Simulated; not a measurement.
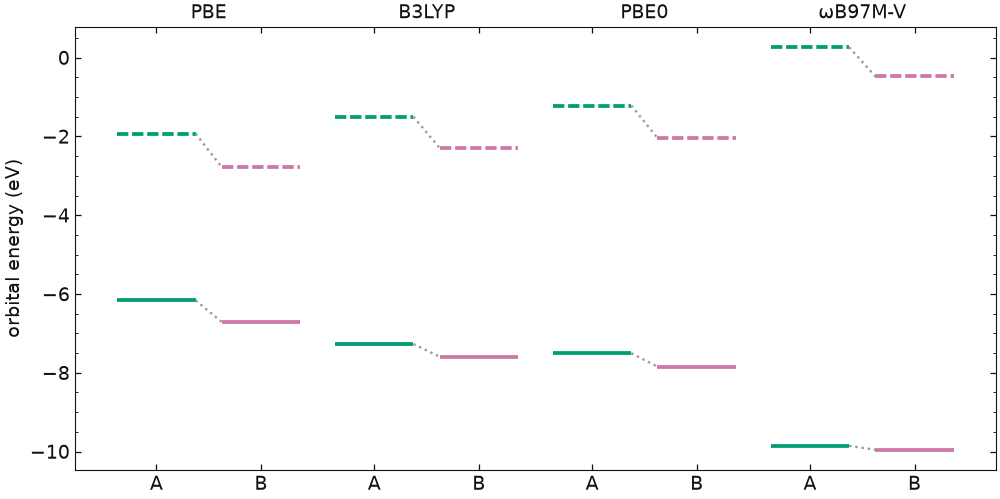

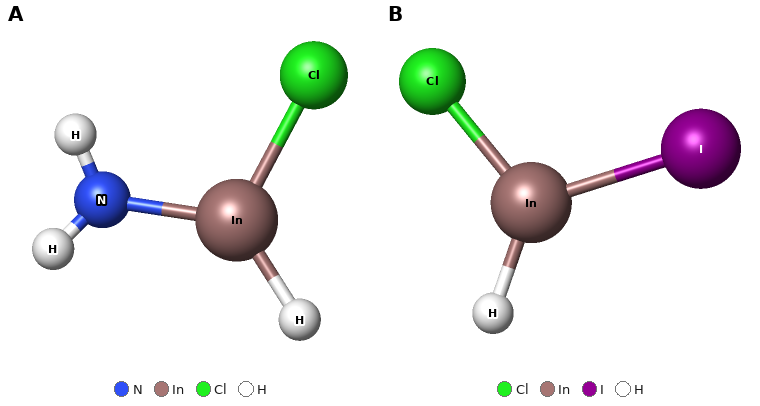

One change: A, InNH₃Cl (SMILES [NH2][InH][Cl]), becomes B, InHICl (SMILES [Cl][InH][I]). NH₂ on In is replaced by I. HOMO (solid) and LUMO (dashed) computed in def2-TZVPP at PBE0-D4/def2-TZVP geometries, both minima by their frequencies, gas phase. Empty levels above zero depend strongly on the basis.

Q: What does the change do to HOMO and LUMO?

A: PBE: the HOMO falls by 0.55 eV, the LUMO falls by 0.85 eV, and the separation goes from 4.23 to 3.93 eV. B3LYP: the HOMO falls by 0.32 eV, the LUMO falls by 0.80 eV, and the separation goes from 5.77 to 5.30 eV. PBE0: the HOMO falls by 0.34 eV, the LUMO falls by 0.82 eV, and the separation goes from 6.29 to 5.80 eV. ωB97M-V: the HOMO falls by 0.10 eV, the LUMO falls by 0.74 eV, and the separation goes from 10.12 to 9.48 eV.

Q: Do the functionals agree on the effect?

A: They agree on the direction for both levels; the HOMO shift lies between −0.55 and −0.10 eV and the LUMO shift between −0.85 and −0.74 eV, while the separations themselves differ by up to 5.9 eV between functionals.

Caveats: core potentials past krypton; spin-orbit coupling is left out, and with In and I it can shift these values.
